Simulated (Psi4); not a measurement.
# Run report: AlBH3Cl, interaction calculation (part 1 of 2)

- system: AlBH3Cl
- method: SAPT0-D3BJ/jun-cc-pV(D+d)Z, RHF (Psi4 1.11)

The geometry comes from this level: GFN2-xTB.

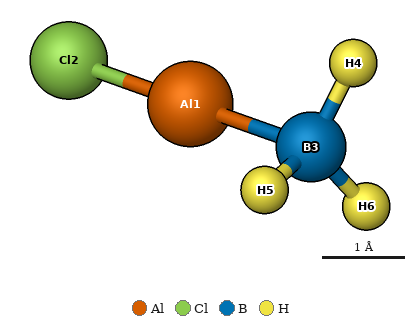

Fig. 1: The structure as given in the input (ball-and-stick view, seen at a tilt; atoms are numbered from 1 in the order of the input). Sticks mark near contacts. Bond lengths as drawn: Al–B 2.03 Å, Al–Cl 2.04 Å and B–H 1.19 Å.

## The input (calc.inp)
```
memory 1600 MB

molecule mol {
  0 1
  Al     0.631340    -0.621040     0.740530
  Cl     1.747810    -1.711490     2.051640
  --
  0 1
  B     -0.478440     0.468750    -0.559340
  H     -1.256450     1.045570     0.135360
  H      0.321920     1.171620    -1.095020
  H     -0.966180    -0.353410    -1.273150
  symmetry c1
  no_reorient
  no_com
}

set {
  basis jun-cc-pV(D+d)Z
  reference rhf
  scf_type df
}

energy('sapt0-d3bj')
```

Launch command:
```bash
psi4 -i calc.inp -o calc.out -n 1
```

## What the program printed
```
Psi4 1.11 release

   => Loading Basis Set <=

    Name: JUN-CC-PV(D+D)Z
    Role: ORBITAL
    Keyword: BASIS

   => Loading Basis Set <=

    Name: JUN-CC-PV(D+D)Z
    Role: ORBITAL
    Keyword: BASIS

  //>>>>>>>>>>>>>>>>>>>>>>>>>>>>>>>>>>>//
  //              Dimer HF             //
  //<<<<<<<<<<<<<<<<<<<<<<<<<<<<<<<<<<<//

   => Loading Basis Set <=

    Name: JUN-CC-PV(D+D)Z
    Role: ORBITAL
    Keyword: BASIS

         ---------------------------------------------------------
                                   SCF
                              RHF Reference
                        1 Threads,   1525 MiB Core
         ---------------------------------------------------------

  ==> Geometry <==

    Molecular point group: c1
    Full point group: C1

    Geometry (in Angstrom), charge = 0, multiplicity = 1:

       Center              X                  Y                   Z               Mass
    ------------   -----------------  -----------------  -----------------  -----------------
         AL           0.631340000000    -0.621040000000     0.740530000000    26.981538530000
         CL           1.747810000000    -1.711490000000     2.051640000000    34.968852682000
         B           -0.478440000000     0.468750000000    -0.559340000000    11.009305360000
         H           -1.256450000000     1.045570000000     0.135360000000     1.007825032230
         H            0.321920000000     1.171620000000    -1.095020000000     1.007825032230
         H           -0.966180000000    -0.353410000000    -1.273150000000     1.007825032230

  Running in c1 symmetry.

  Rotational constants: A =      4.15968  B =      0.04143  C =      0.04143 [cm^-1]
  Rotational constants: A = 124704.14786  B =   1242.12444  C =   1242.10893 [MHz]
  Nuclear repulsion =  106.831939097162945

  Charge       = 0
  Multiplicity = 1
  Electrons    = 38
  Nalpha       = 19
  Nbeta        = 19

  ==> Algorithm <==

  SCF Algorithm Type is DF.
  DIIS enabled.
  MOM disabled.
  Fractional occupation disabled.
  Guess Type is SAD.
  Energy threshold   = 1.00e-08
  Density threshold  = 1.00e-08
  Integral threshold = 1.00e-12

  ==> Primary Basis <==

  Basis Set: JUN-CC-PV(D+D)Z
    Blend: JUN-CC-PV(D+D)Z
    Number of shells: 39
    Number of basis functions: 87
    Number of Cartesian functions: 92
    Spherical Harmonics?: true
    Max angular momentum: 2

   => Loading Basis Set <=

    Name: (JUN-CC-PV(D+D)Z AUX)
    Role: JKFIT
    Keyword: DF_BASIS_SCF

  ==> Integral Setup <==

  DFHelper Memory: AOs need 0.024 GiB; user supplied 1.118 GiB.
  SCF_SUBTYPE=INCORE selected. In-core MEM_DF algorithm will be used.
  Using in-core AOs.

  ==> MemDFJK: Density-Fitted J/K Matrices <==

    J tasked:                   Yes
    K tasked:                   Yes
    wK tasked:                   No
    Memory [MiB]:              1144
    Algorithm:                 Core
    Schwarz Cutoff:           1E-12
    Mask sparsity (%):       1.2155
    Fitting Condition:        1E-10

   => Auxiliary Basis Set <=

  Basis Set: (JUN-CC-PV(D+D)Z AUX)
    Blend: JUN-CC-PVDZ-JKFIT
    Number of shells: 132
    Number of basis functions: 390
    Number of Cartesian functions: 446
    Spherical Harmonics?: true
    Max angular momentum: 3

  Minimum eigenvalue in the overlap matrix is 1.7725725980E-03.
  Reciprocal condition number of the overlap matrix is 2.7740707590E-04.
    Using symmetric orthogonalization.

  ==> Pre-Iterations <==

  SCF Guess: Superposition of Atomic Densities via on-the-fly atomic UHF (no occupation information).

   -------------------------
    Irrep   Nso     Nmo
   -------------------------
     A         87      87
   -------------------------
    Total      87      87
   -------------------------

  ==> Iterations <==

                           Total Energy        Delta E     RMS |[F,P]|

   @DF-RHF iter SAD:  -727.11571115555375   -7.27116e+02   0.00000e+00
   @DF-RHF iter   1:  -727.75067754318911   -6.34966e-01   4.36895e-03 ADIIS/DIIS
   @DF-RHF iter   2:  -727.85162972502872   -1.00952e-01   1.80123e-03 ADIIS/DIIS
   @DF-RHF iter   3:  -727.87062215089145   -1.89924e-02   3.37122e-04 ADIIS/DIIS
   @DF-RHF iter   4:  -727.87260660338734   -1.98445e-03   1.26494e-04 ADIIS/DIIS
   @DF-RHF iter   5:  -727.87288505279594   -2.78449e-04   3.65789e-05 DIIS
   @DF-RHF iter   6:  -727.87291350986641   -2.84571e-05   8.42566e-06 DIIS
   @DF-RHF iter   7:  -727.87291456172682   -1.05186e-06   1.32284e-06 DIIS
   @DF-RHF iter   8:  -727.87291458973596   -2.80091e-08   3.18142e-07 DIIS
   @DF-RHF iter   9:  -727.87291459105177   -1.31581e-09   8.56488e-08 DIIS
   @DF-RHF iter  10:  -727.87291459113760   -8.58336e-11   2.28558e-08 DIIS
   @DF-RHF iter  11:  -727.87291459113874   -1.13687e-12   4.37594e-09 DIIS
  Energy and wave function converged.

  ==> Post-Iterations <==

    Orbital Energies [Eh]
    ---------------------

    Doubly Occupied:

       1A   -104.852064     2A    -58.541781     3A    -10.582577
       4A     -8.049217     5A     -8.047167     6A     -8.047167
       7A     -7.543220     8A     -4.956046     9A     -3.266081
      10A     -3.265781    11A     -3.265780    12A     -1.121794
      13A     -0.705792    14A     -0.591768    15A     -0.507701
      16A     -0.507701    17A     -0.451603    18A     -0.451218
      19A     -0.364865

    Virtual:

      20A      0.022213    21A      0.023881    22A      0.023924
      23A      0.038144    24A      0.061322    25A      0.061412
      26A      0.081237    27A      0.094195    28A      0.094197
      29A      0.115141    30A      0.139251    31A      0.160172
      32A      0.164557    33A      0.164562    34A      0.258009
      35A      0.263109    36A      0.263705    37A      0.317661
      38A      0.377683    39A      0.377799    40A      0.388789
      41A      0.389178    42A      0.396162    43A      0.432551
      44A      0.447732    45A      0.448327    46A      0.512076
      47A      0.533206    48A      0.533407    49A      0.534563
      50A      0.827641    51A      0.828599    52A      0.838197
      53A      0.881642    54A      0.881691    55A      0.890147
      56A      0.890274    57A      0.968910    58A      0.968967
      59A      0.969770    60A      1.069611    61A      1.161247
      62A      1.174118    63A      1.175029    64A      1.189588
      65A      1.474164    66A      1.557293    67A      1.558764
      68A      1.584168    69A      1.627253    70A      1.915248
      71A      1.918626    72A      1.985341    73A      2.337641
      74A      2.338521    75A      2.366149    76A      2.366498
      77A      2.455782    78A      2.455793    79A      2.573332
      80A      2.584398    81A      2.585932    82A      2.744249
      83A      5.752185    84A      5.752189    85A      5.812654
      86A      5.812722    87A      5.951012

    Final Occupation by Irrep:
              A
    DOCC [    19 ]
    NA   [    19 ]
    NB   [    19 ]

  @DF-RHF Final Energy:  -727.87291459113874

   => Energetics <=

    Nuclear Repulsion Energy =            106.8319390971629446
    One-Electron Energy =               -1219.1710617771852867
    Two-Electron Energy =                 384.4662080888834339
    Total Energy =                       -727.8729145911388514

Computation Completed

Properties will be evaluated at   0.000000,   0.000000,   0.000000 [a0]

Properties computed using the SCF density matrix

 Multipole Moments:

 ------------------------------------------------------------------------------------
     Multipole            Electronic (a.u.)      Nuclear  (a.u.)        Total (a.u.)
 ------------------------------------------------------------------------------------

 L = 1.  Multiply by 2.5417464519 to convert [e a0] to [Debye]
 Dipole X            :        -62.9425881           63.5463495            0.6037614
 Dipole Y            :         61.6929155          -62.2878675           -0.5949521
 Dipole Z            :        -73.8942005           74.5974301            0.7032296
 Magnitude           :                                                    1.1013754

 ------------------------------------------------------------------------------------

	total time  =          1 seconds =       0.02 minutes

  //>>>>>>>>>>>>>>>>>>>>>>>>>>>>>>>>>>>//
  //            Monomer A HF           //
  //<<<<<<<<<<<<<<<<<<<<<<<<<<<<<<<<<<<//

  ==> Geometry <==

    Molecular point group: c1
    Full point group: C1

    Geometry (in Angstrom), charge = 0, multiplicity = 1:

       Center              X                  Y                   Z               Mass
    ------------   -----------------  -----------------  -----------------  -----------------
         AL           0.631340000000    -0.621040000000     0.740530000000    26.981538530000
         CL           1.747810000000    -1.711490000000     2.051640000000    34.968852682000
      Gh(B)          -0.478440000000     0.468750000000    -0.559340000000    11.009305360000
      Gh(H)          -1.256450000000     1.045570000000     0.135360000000     1.007825032230
      Gh(H)           0.321920000000     1.171620000000    -1.095020000000     1.007825032230
      Gh(H)          -0.966180000000    -0.353410000000    -1.273150000000     1.007825032230

  Running in c1 symmetry.

  Rotational constants: A =      4.15968  B =      0.04143  C =      0.04143 [cm^-1]
  Rotational constants: A = 124704.14786  B =   1242.12444  C =   1242.10893 [MHz]
  Nuclear repulsion =   57.375834160664560

  Charge       = 0
  Multiplicity = 1
  Electrons    = 30
  Nalpha       = 15
  Nbeta        = 15

  ==> Iterations <==

                           Total Energy        Delta E     RMS |[F,P]|

   @DF-RHF iter SAD:  -700.99820003497086   -7.00998e+02   0.00000e+00
   @DF-RHF iter   1:  -701.47348458060708   -4.75285e-01   1.73052e-03 ADIIS/DIIS
   @DF-RHF iter   2:  -701.48523347319065   -1.17489e-02   6.27142e-04 ADIIS/DIIS
   @DF-RHF iter   3:  -701.48691530839415   -1.68184e-03   7.79740e-05 DIIS
   @DF-RHF iter   4:  -701.48698015083903   -6.48424e-05   2.22226e-05 DIIS
   @DF-RHF iter   5:  -701.48698647697063   -6.32613e-06   7.46880e-06 DIIS
   @DF-RHF iter   6:  -701.48698711176633   -6.34796e-07   1.56332e-06 DIIS
   @DF-RHF iter   7:  -701.48698714265367   -3.08873e-08   2.64031e-07 DIIS
   @DF-RHF iter   8:  -701.48698714351906   -8.65384e-10   3.18480e-08 DIIS
   @DF-RHF iter   9:  -701.48698714354077   -2.17142e-11   5.20169e-09 DIIS
  Energy and wave function converged.

  ==> Post-Iterations <==

    Final Occupation by Irrep:
              A
    DOCC [    15 ]
    NA   [    15 ]
    NB   [    15 ]

  @DF-RHF Final Energy:  -701.48698714354077

   => Energetics <=

    Nuclear Repulsion Energy =             57.3758341606645601
    One-Electron Energy =               -1086.7934687077695344
    Two-Electron Energy =                 327.9306474035643646
    Total Energy =                       -701.4869871435407731

Computation Completed

Properties will be evaluated at   0.000000,   0.000000,   0.000000 [a0]

Properties computed using the SCF density matrix

 Multipole Moments:

 ------------------------------------------------------------------------------------
     Multipole            Electronic (a.u.)      Nuclear  (a.u.)        Total (a.u.)
 ------------------------------------------------------------------------------------

 L = 1.  Multiply by 2.5417464519 to convert [e a0] to [Debye]
 Dipole X            :        -71.8589986           71.6587737           -0.2002248
 Dipole Y            :         70.4344968          -70.2389469            0.1955499
 Dipole Z            :        -84.3369688           84.1018266           -0.2351422
 Magnitude           :                                                    0.3655429
```

Timing: the Psi4 run behind this (6 atoms in its input) needed 6.9 s (wall time) on one thread of AMD EPYC 7R43 (Zen 3). The host was shared, so the time is rough.
